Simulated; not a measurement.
Molecular dynamics of BNH₆O (part 1 of 3)

BNH₆O, computed with RKS PBE0/6-31G*.

It belongs to a series of runs on one base structure; here: dynamics from the highest image of the converged band. Figures and captions count atoms from 1; the log counts them from 0 in places.

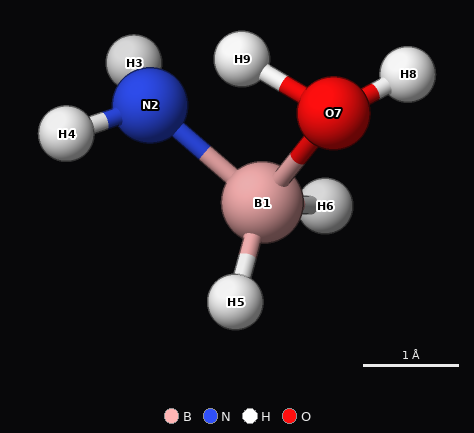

*The structure as given in the input (ball-and-stick view, seen at a tilt; atoms are numbered from 1 in the order of the input).*

Bond lengths as drawn: B–H 1.20 to 1.21 Å, B–N 1.56 Å, B–O 1.62 Å, H–N 1.01 Å and H–O 0.97 to 1.17 Å.

Key numbers:

| quantity | value |
| --- | --- |
| outcome | finished |
| mean temperature over the second half | 490 K |
| trajectory | 200 steps, 100 fs |
| ensemble | nve |
| temperature in the input | 300.0 K |
| time step | 0.5 fs |
| potential energy (last step) | −4306.1740 eV |
| mean-field energy (last step) | −4306.1740 eV |
| largest force (length of the vector) (last step) | 1.491 eV/Å |
| hardware | 1 thread of Arm Neoverse V1, 24 GiB of memory available, shared host |
| wall time | 5.3 min |
| peak memory | 0.1 GiB |

So short a trajectory is not equilibrated.

Input:
```yaml
crystal:
  periodic: [false, false, false]
  atoms:
    - { symbol: B, position_ang: [-0.038916, 0.213065, 0.250188] }
    - { symbol: "N", position_ang: [-0.006093, 0.058908, 1.806663] }
    - { symbol: H, position_ang: [-0.738961, -0.494569, 2.234788] }
    - { symbol: H, position_ang: [0.887712, -0.184248, 2.218763] }
    - { symbol: H, position_ang: [1.015088, 0.002677, -0.289732] }
    - { symbol: H, position_ang: [-1.031825, -0.259475, -0.251697] }
    - { symbol: O, position_ang: [-0.232981, 1.818502, 0.406601] }
    - { symbol: H, position_ang: [-1.131792, 2.065391, 0.145596] }
    - { symbol: H, position_ang: [-0.231834, 1.379451, 1.486628] }
basis:
  gaussian: { orbitals: "6-31G*" }
hamiltonian:
  xc: pbe0
md:
  timestep: 0.5
  n_steps: 200
  ensemble: nve
  temperature: 300.0
  initial_velocities: maxwell_boltzmann
  seed: 6241
```

Launch command:
```bash
dft run input.yaml --threads 1 --pin off --max-ram 2048MiB --backend cpu --events-out ev --progress --plain --runs-dir out
```

The program's output:
```
Engine: dft, aarch64-unknown-linux-gnu
Functional definition: PBE0
  parameter a = 0.25
  parameter kappa = 0.804
  parameter beta = 0.06672455060314922
  exchange = (1 - a)*pbe_x(kappa = kappa, mu = beta*pi^2/3) + a*exact_x
  correlation = pbe_c(beta = beta)
665 factors; integrals over basis functions are off by at most 6.8e-4 eV
mean field evaluation 1: about -4301.0437 eV, gradient 5.1e1 eV
mean field evaluation 2: about -4298.3793 eV, gradient 6.4e1 eV
mean field evaluation 4: about -4306.0259 eV, gradient 1.8e0 eV
mean field evaluation 8: about -4306.0241 eV, gradient 1.3e-2 eV
mean field -4306.02411734 eV, -158.2434675843 hartree, gradient 4.7e-5 eV, S^2 0.000000; 0 other end points of the search recorded, 0 dependent functions left out
the calculation of the forces begins
reference -4306.02413525 eV, -158.2434682423 hartree; 13, 13 occupied and 44, 44 virtual orbitals, 665 factors
md step     0: t =     0.00 fs  T =   300.0 K  F+E_penalty+E_count = -4306.02411734 eV  E_kin = 0.271446 eV  conserved = -4305.75267134 eV  (22 SCF iters)
these checks for a lower state are left out or cut short: starts, cluster_reference, orbital_swaps, neighbouring_geometries, increment
665 factors; integrals over basis functions are off by at most 6.9e-4 eV
mean field evaluation 16: about -4306.0210 eV, gradient 5.1e-2 eV
mean field -4306.02099062 eV, -158.2433526794 hartree, gradient 7.1e-5 eV, S^2 0.000000; 0 other end points of the search recorded, 0 dependent functions left out
the calculation of the forces begins
reference -4306.02100857 eV, -158.2433533390 hartree; 13, 13 occupied and 44, 44 virtual orbitals, 665 factors
md step     1: t =     0.50 fs  T =   296.6 K  F+E_penalty+E_count = -4306.02099062 eV  E_kin = 0.268358 eV  conserved = -4305.75263220 eV  (25 SCF iters)
[... from here on the SCF iterations and repeated set-up lines of each step are left out, up to the last step ...]
md step     2: t =     1.00 fs  T =   286.4 K  F+E_penalty+E_count = -4306.01166696 eV  E_kin = 0.259156 eV  conserved = -4305.75251080 eV  (25 SCF iters)
md step     3: t =     1.50 fs  T =   271.6 K  F+E_penalty+E_count = -4305.99808373 eV  E_kin = 0.245729 eV  conserved = -4305.75235478 eV  (24 SCF iters)
md step     4: t =     2.00 fs  T =   254.8 K  F+E_penalty+E_count = -4305.98272526 eV  E_kin = 0.230509 eV  conserved = -4305.75221629 eV  (25 SCF iters)
md step     5: t =     2.50 fs  T =   238.3 K  F+E_penalty+E_count = -4305.96779796 eV  E_kin = 0.215663 eV  conserved = -4305.75213457 eV  (25 SCF iters)
md step     6: t =     3.00 fs  T =   223.8 K  F+E_penalty+E_count = -4305.95460953 eV  E_kin = 0.202485 eV  conserved = -4305.75212422 eV  (24 SCF iters)
md step     7: t =     3.50 fs  T =   211.3 K  F+E_penalty+E_count = -4305.94333313 eV  E_kin = 0.191160 eV  conserved = -4305.75217328 eV  (25 SCF iters)
md step     8: t =     4.00 fs  T =   200.0 K  F+E_penalty+E_count = -4305.93320207 eV  E_kin = 0.180955 eV  conserved = -4305.75224685 eV  (25 SCF iters)
md step     9: t =     4.50 fs  T =   188.7 K  F+E_penalty+E_count = -4305.92306178 eV  E_kin = 0.170762 eV  conserved = -4305.75230018 eV  (24 SCF iters)
md step    10: t =     5.00 fs  T =   176.6 K  F+E_penalty+E_count = -4305.91207342 eV  E_kin = 0.159776 eV  conserved = -4305.75229705 eV  (24 SCF iters)
md step    11: t =     5.50 fs  T =   163.6 K  F+E_penalty+E_count = -4305.90027335 eV  E_kin = 0.148044 eV  conserved = -4305.75222914 eV  (24 SCF iters)
md step    12: t =     6.00 fs  T =   150.9 K  F+E_penalty+E_count = -4305.88869394 eV  E_kin = 0.136569 eV  conserved = -4305.75212461 eV  (23 SCF iters)
md step    13: t =     6.50 fs  T =   140.2 K  F+E_penalty+E_count = -4305.87892356 eV  E_kin = 0.126886 eV  conserved = -4305.75203733 eV  (24 SCF iters)
md step    14: t =     7.00 fs  T =   132.9 K  F+E_penalty+E_count = -4305.87228573 eV  E_kin = 0.120269 eV  conserved = -4305.75201651 eV  (24 SCF iters)
md step    15: t =     7.50 fs  T =   129.3 K  F+E_penalty+E_count = -4305.86908938 eV  E_kin = 0.117012 eV  conserved = -4305.75207755 eV  (23 SCF iters)
md step    16: t =     8.00 fs  T =   128.4 K  F+E_penalty+E_count = -4305.86840063 eV  E_kin = 0.116210 eV  conserved = -4305.75219104 eV  (24 SCF iters)
md step    17: t =     8.50 fs  T =   128.4 K  F+E_penalty+E_count = -4305.86848873 eV  E_kin = 0.116188 eV  conserved = -4305.75230086 eV  (24 SCF iters)
md step    18: t =     9.00 fs  T =   127.5 K  F+E_penalty+E_count = -4305.86768355 eV  E_kin = 0.115328 eV  conserved = -4305.75235567 eV  (23 SCF iters)
md step    19: t =     9.50 fs  T =   124.7 K  F+E_penalty+E_count = -4305.86516740 eV  E_kin = 0.112834 eV  conserved = -4305.75233388 eV  (25 SCF iters)
md step    20: t =    10.00 fs  T =   120.5 K  F+E_penalty+E_count = -4305.86131612 eV  E_kin = 0.109067 eV  conserved = -4305.75224943 eV  (25 SCF iters)
md step    21: t =    10.50 fs  T =   116.4 K  F+E_penalty+E_count = -4305.85748928 eV  E_kin = 0.105348 eV  conserved = -4305.75214078 eV  (25 SCF iters)
md step    22: t =    11.00 fs  T =   114.3 K  F+E_penalty+E_count = -4305.85543413 eV  E_kin = 0.103382 eV  conserved = -4305.75205192 eV  (24 SCF iters)
md step    23: t =    11.50 fs  T =   115.6 K  F+E_penalty+E_count = -4305.85659319 eV  E_kin = 0.104578 eV  conserved = -4305.75201550 eV  (25 SCF iters)
md step    24: t =    12.00 fs  T =   121.1 K  F+E_penalty+E_count = -4305.86158499 eV  E_kin = 0.109543 eV  conserved = -4305.75204247 eV  (25 SCF iters)
md step    25: t =    12.50 fs  T =   130.3 K  F+E_penalty+E_count = -4305.87002812 eV  E_kin = 0.117909 eV  conserved = -4305.75211920 eV  (25 SCF iters)
md step    26: t =    13.00 fs  T =   142.1 K  F+E_penalty+E_count = -4305.88075298 eV  E_kin = 0.128540 eV  conserved = -4305.75221315 eV  (25 SCF iters)
md step    27: t =    13.50 fs  T =   154.8 K  F+E_penalty+E_count = -4305.89231420 eV  E_kin = 0.140029 eV  conserved = -4305.75228507 eV  (25 SCF iters)
md step    28: t =    14.00 fs  T =   167.2 K  F+E_penalty+E_count = -4305.90360353 eV  E_kin = 0.151297 eV  conserved = -4305.75230629 eV  (25 SCF iters)
md step    29: t =    14.50 fs  T =   179.1 K  F+E_penalty+E_count = -4305.91429501 eV  E_kin = 0.162022 eV  conserved = -4305.75227341 eV  (24 SCF iters)
md step    30: t =    15.00 fs  T =   190.8 K  F+E_penalty+E_count = -4305.92489660 eV  E_kin = 0.172684 eV  conserved = -4305.75221218 eV  (24 SCF iters)
md step    31: t =    15.50 fs  T =   203.6 K  F+E_penalty+E_count = -4305.93635540 eV  E_kin = 0.184190 eV  conserved = -4305.75216522 eV  (24 SCF iters)
md step    32: t =    16.00 fs  T =   218.0 K  F+E_penalty+E_count = -4305.94940567 eV  E_kin = 0.197236 eV  conserved = -4305.75216921 eV  (24 SCF iters)
md step    33: t =    16.50 fs  T =   234.1 K  F+E_penalty+E_count = -4305.96400905 eV  E_kin = 0.211775 eV  conserved = -4305.75223427 eV  (24 SCF iters)
md step    34: t =    17.00 fs  T =   250.7 K  F+E_penalty+E_count = -4305.97919671 eV  E_kin = 0.226858 eV  conserved = -4305.75233851 eV  (25 SCF iters)
md step    35: t =    17.50 fs  T =   266.3 K  F+E_penalty+E_count = -4305.99339873 eV  E_kin = 0.240958 eV  conserved = -4305.75244034 eV  (25 SCF iters)
md step    36: t =    18.00 fs  T =   279.1 K  F+E_penalty+E_count = -4306.00507934 eV  E_kin = 0.252580 eV  conserved = -4305.75249968 eV  (25 SCF iters)
md step    37: t =    18.50 fs  T =   288.3 K  F+E_penalty+E_count = -4306.01335206 eV  E_kin = 0.260855 eV  conserved = -4305.75249674 eV  (23 SCF iters)
md step    38: t =    19.00 fs  T =   293.8 K  F+E_penalty+E_count = -4306.01828747 eV  E_kin = 0.265849 eV  conserved = -4305.75243895 eV  (25 SCF iters)
md step    39: t =    19.50 fs  T =   296.7 K  F+E_penalty+E_count = -4306.02080479 eV  E_kin = 0.268450 eV  conserved = -4305.75235429 eV  (25 SCF iters)
md step    40: t =    20.00 fs  T =   298.4 K  F+E_penalty+E_count = -4306.02223948 eV  E_kin = 0.269962 eV  conserved = -4305.75227784 eV  (24 SCF iters)
md step    41: t =    20.50 fs  T =   300.1 K  F+E_penalty+E_count = -4306.02379878 eV  E_kin = 0.271562 eV  conserved = -4305.75223665 eV  (25 SCF iters)
md step    42: t =    21.00 fs  T =   302.7 K  F+E_penalty+E_count = -4306.02613699 eV  E_kin = 0.273897 eV  conserved = -4305.75223996 eV  (24 SCF iters)
md step    43: t =    21.50 fs  T =   306.1 K  F+E_penalty+E_count = -4306.02921114 eV  E_kin = 0.276935 eV  conserved = -4305.75227619 eV  (25 SCF iters)
md step    44: t =    22.00 fs  T =   309.6 K  F+E_penalty+E_count = -4306.03246163 eV  E_kin = 0.280144 eV  conserved = -4305.75231788 eV  (24 SCF iters)
md step    45: t =    22.50 fs  T =   312.7 K  F+E_penalty+E_count = -4306.03523140 eV  E_kin = 0.282896 eV  conserved = -4305.75233583 eV  (23 SCF iters)
md step    46: t =    23.00 fs  T =   314.9 K  F+E_penalty+E_count = -4306.03721811 eV  E_kin = 0.284904 eV  conserved = -4305.75231362 eV  (23 SCF iters)
md step    47: t =    23.50 fs  T =   316.6 K  F+E_penalty+E_count = -4306.03872582 eV  E_kin = 0.286468 eV  conserved = -4305.75225815 eV  (23 SCF iters)
md step    48: t =    24.00 fs  T =   318.7 K  F+E_penalty+E_count = -4306.04056152 eV  E_kin = 0.288364 eV  conserved = -4305.75219732 eV  (23 SCF iters)
md step    49: t =    24.50 fs  T =   322.1 K  F+E_penalty+E_count = -4306.04361200 eV  E_kin = 0.291446 eV  conserved = -4305.75216590 eV  (23 SCF iters)
md step    50: t =    25.00 fs  T =   327.3 K  F+E_penalty+E_count = -4306.04831782 eV  E_kin = 0.296131 eV  conserved = -4305.75218725 eV  (22 SCF iters)
md step    51: t =    25.50 fs  T =   333.8 K  F+E_penalty+E_count = -4306.05432073 eV  E_kin = 0.302059 eV  conserved = -4305.75226148 eV  (23 SCF iters)
md step    52: t =    26.00 fs  T =   340.5 K  F+E_penalty+E_count = -4306.06046444 eV  E_kin = 0.308099 eV  conserved = -4305.75236554 eV  (23 SCF iters)
md step    53: t =    26.50 fs  T =   345.6 K  F+E_penalty+E_count = -4306.06515206 eV  E_kin = 0.312689 eV  conserved = -4305.75246275 eV  (24 SCF iters)
md step    54: t =    27.00 fs  T =   347.5 K  F+E_penalty+E_count = -4306.06690992 eV  E_kin = 0.314392 eV  conserved = -4305.75251797 eV  (24 SCF iters)
md step    55: t =    27.50 fs  T =   345.3 K  F+E_penalty+E_count = -4306.06492355 eV  E_kin = 0.312411 eV  conserved = -4305.75251256 eV  (24 SCF iters)
md step    56: t =    28.00 fs  T =   339.2 K  F+E_penalty+E_count = -4306.05932320 eV  E_kin = 0.306872 eV  conserved = -4305.75245092 eV  (23 SCF iters)
md step    57: t =    28.50 fs  T =   330.2 K  F+E_penalty+E_count = -4306.05110788 eV  E_kin = 0.298750 eV  conserved = -4305.75235833 eV  (23 SCF iters)
md step    58: t =    29.00 fs  T =   319.9 K  F+E_penalty+E_count = -4306.04175003 eV  E_kin = 0.289481 eV  conserved = -4305.75226915 eV  (23 SCF iters)
md step    59: t =    29.50 fs  T =   309.9 K  F+E_penalty+E_count = -4306.03265964 eV  E_kin = 0.280447 eV  conserved = -4305.75221223 eV  (23 SCF iters)
md step    60: t =    30.00 fs  T =   301.2 K  F+E_penalty+E_count = -4306.02473504 eV  E_kin = 0.272536 eV  conserved = -4305.75219936 eV  (23 SCF iters)
md step    61: t =    30.50 fs  T =   293.9 K  F+E_penalty+E_count = -4306.01818170 eV  E_kin = 0.265961 eV  conserved = -4305.75222114 eV  (23 SCF iters)
md step    62: t =    31.00 fs  T =   287.8 K  F+E_penalty+E_count = -4306.01266113 eV  E_kin = 0.260409 eV  conserved = -4305.75225230 eV  (24 SCF iters)
md step    63: t =    31.50 fs  T =   282.3 K  F+E_penalty+E_count = -4306.00768384 eV  E_kin = 0.255419 eV  conserved = -4305.75226503 eV  (24 SCF iters)
md step    64: t =    32.00 fs  T =   277.2 K  F+E_penalty+E_count = -4306.00304163 eV  E_kin = 0.250798 eV  conserved = -4305.75224350 eV  (23 SCF iters)
md step    65: t =    32.50 fs  T =   272.8 K  F+E_penalty+E_count = -4305.99905387 eV  E_kin = 0.246862 eV  conserved = -4305.75219195 eV  (24 SCF iters)
md step    66: t =    33.00 fs  T =   270.1 K  F+E_penalty+E_count = -4305.99650680 eV  E_kin = 0.244376 eV  conserved = -4305.75213111 eV  (24 SCF iters)
md step    67: t =    33.50 fs  T =   269.9 K  F+E_penalty+E_count = -4305.99634005 eV  E_kin = 0.244254 eV  conserved = -4305.75208557 eV  (24 SCF iters)
md step    68: t =    34.00 fs  T =   273.2 K  F+E_penalty+E_count = -4305.99926601 eV  E_kin = 0.247194 eV  conserved = -4305.75207219 eV  (24 SCF iters)
md step    69: t =    34.50 fs  T =   280.1 K  F+E_penalty+E_count = -4306.00550449 eV  E_kin = 0.253410 eV  conserved = -4305.75209457 eV  (23 SCF iters)
md step    70: t =    35.00 fs  T =   290.2 K  F+E_penalty+E_count = -4306.01472113 eV  E_kin = 0.262577 eV  conserved = -4305.75214434 eV  (24 SCF iters)
md step    71: t =    35.50 fs  T =   302.8 K  F+E_penalty+E_count = -4306.02615645 eV  E_kin = 0.273951 eV  conserved = -4305.75220557 eV  (23 SCF iters)
md step    72: t =    36.00 fs  T =   316.8 K  F+E_penalty+E_count = -4306.03887590 eV  E_kin = 0.286615 eV  conserved = -4305.75226067 eV  (22 SCF iters)
md step    73: t =    36.50 fs  T =   331.3 K  F+E_penalty+E_count = -4306.05204368 eV  E_kin = 0.299747 eV  conserved = -4305.75229712 eV  (23 SCF iters)
md step    74: t =    37.00 fs  T =   345.7 K  F+E_penalty+E_count = -4306.06511466 eV  E_kin = 0.312802 eV  conserved = -4305.75231274 eV  (23 SCF iters)
md step    75: t =    37.50 fs  T =   359.8 K  F+E_penalty+E_count = -4306.07786558 eV  E_kin = 0.325550 eV  conserved = -4305.75231595 eV  (23 SCF iters)
md step    76: t =    38.00 fs  T =   373.5 K  F+E_penalty+E_count = -4306.09026091 eV  E_kin = 0.337940 eV  conserved = -4305.75232101 eV  (24 SCF iters)
md step    77: t =    38.50 fs  T =   386.7 K  F+E_penalty+E_count = -4306.10223291 eV  E_kin = 0.349894 eV  conserved = -4305.75233932 eV  (23 SCF iters)
md step    78: t =    39.00 fs  T =   399.1 K  F+E_penalty+E_count = -4306.11350715 eV  E_kin = 0.361135 eV  conserved = -4305.75237198 eV  (24 SCF iters)
md step    79: t =    39.50 fs  T =   410.2 K  F+E_penalty+E_count = -4306.12358611 eV  E_kin = 0.371178 eV  conserved = -4305.75240782 eV  (24 SCF iters)
md step    80: t =    40.00 fs  T =   419.4 K  F+E_penalty+E_count = -4306.13192211 eV  E_kin = 0.379494 eV  conserved = -4305.75242819 eV  (24 SCF iters)
md step    81: t =    40.50 fs  T =   426.4 K  F+E_penalty+E_count = -4306.13820241 eV  E_kin = 0.385785 eV  conserved = -4305.75241729 eV  (25 SCF iters)
md step    82: t =    41.00 fs  T =   431.3 K  F+E_penalty+E_count = -4306.14258876 eV  E_kin = 0.390216 eV  conserved = -4305.75237237 eV  (25 SCF iters)
md step    83: t =    41.50 fs  T =   434.8 K  F+E_penalty+E_count = -4306.14575649 eV  E_kin = 0.393449 eV  conserved = -4305.75230724 eV  (25 SCF iters)
md step    84: t =    42.00 fs  T =   438.1 K  F+E_penalty+E_count = -4306.14868176 eV  E_kin = 0.396436 eV  conserved = -4305.75224599 eV  (25 SCF iters)
md step    85: t =    42.50 fs  T =   442.1 K  F+E_penalty+E_count = -4306.15227463 eV  E_kin = 0.400064 eV  conserved = -4305.75221014 eV  (25 SCF iters)
md step    86: t =    43.00 fs  T =   447.4 K  F+E_penalty+E_count = -4306.15705021 eV  E_kin = 0.404842 eV  conserved = -4305.75220850 eV  (25 SCF iters)
md step    87: t =    43.50 fs  T =   454.0 K  F+E_penalty+E_count = -4306.16299428 eV  E_kin = 0.410758 eV  conserved = -4305.75223579 eV  (23 SCF iters)
md step    88: t =    44.00 fs  T =   461.3 K  F+E_penalty+E_count = -4306.16964935 eV  E_kin = 0.417371 eV  conserved = -4305.75227858 eV  (24 SCF iters)
md step    89: t =    44.50 fs  T =   468.6 K  F+E_penalty+E_count = -4306.17633003 eV  E_kin = 0.424007 eV  conserved = -4305.75232299 eV  (24 SCF iters)
md step    90: t =    45.00 fs  T =   475.2 K  F+E_penalty+E_count = -4306.18234971 eV  E_kin = 0.429991 eV  conserved = -4305.75235862 eV  (24 SCF iters)
md step    91: t =    45.50 fs  T =   480.5 K  F+E_penalty+E_count = -4306.18718865 eV  E_kin = 0.434809 eV  conserved = -4305.75237939 eV  (24 SCF iters)
md step    92: t =    46.00 fs  T =   484.3 K  F+E_penalty+E_count = -4306.19058345 eV  E_kin = 0.438199 eV  conserved = -4305.75238417 eV  (24 SCF iters)
md step    93: t =    46.50 fs  T =   486.5 K  F+E_penalty+E_count = -4306.19253336 eV  E_kin = 0.440157 eV  conserved = -4305.75237616 eV  (25 SCF iters)
md step    94: t =    47.00 fs  T =   487.2 K  F+E_penalty+E_count = -4306.19323055 eV  E_kin = 0.440868 eV  conserved = -4305.75236248 eV  (25 SCF iters)
md step    95: t =    47.50 fs  T =   486.9 K  F+E_penalty+E_count = -4306.19293607 eV  E_kin = 0.440586 eV  conserved = -4305.75235050 eV  (25 SCF iters)
md step    96: t =    48.00 fs  T =   485.7 K  F+E_penalty+E_count = -4306.19185722 eV  E_kin = 0.439513 eV  conserved = -4305.75234381 eV  (23 SCF iters)
md step    97: t =    48.50 fs  T =   483.8 K  F+E_penalty+E_count = -4306.19008949 eV  E_kin = 0.437750 eV  conserved = -4305.75233976 eV  (25 SCF iters)
md step    98: t =    49.00 fs  T =   481.1 K  F+E_penalty+E_count = -4306.18765824 eV  E_kin = 0.435327 eV  conserved = -4305.75233102 eV  (25 SCF iters)
md step    99: t =    49.50 fs  T =   477.8 K  F+E_penalty+E_count = -4306.18463381 eV  E_kin = 0.432323 eV  conserved = -4305.75231089 eV  (24 SCF iters)
md step   100: t =    50.00 fs  T =   474.1 K  F+E_penalty+E_count = -4306.18123789 eV  E_kin = 0.428959 eV  conserved = -4305.75227917 eV  (25 SCF iters)
md step   101: t =    50.50 fs  T =   470.4 K  F+E_penalty+E_count = -4306.17785316 eV  E_kin = 0.425609 eV  conserved = -4305.75224419 eV  (23 SCF iters)
md step   102: t =    51.00 fs  T =   467.2 K  F+E_penalty+E_count = -4306.17490613 eV  E_kin = 0.422687 eV  conserved = -4305.75221871 eV  (24 SCF iters)
md step   103: t =    51.50 fs  T =   464.7 K  F+E_penalty+E_count = -4306.17268687 eV  E_kin = 0.420476 eV  conserved = -4305.75221092 eV  (24 SCF iters)
```
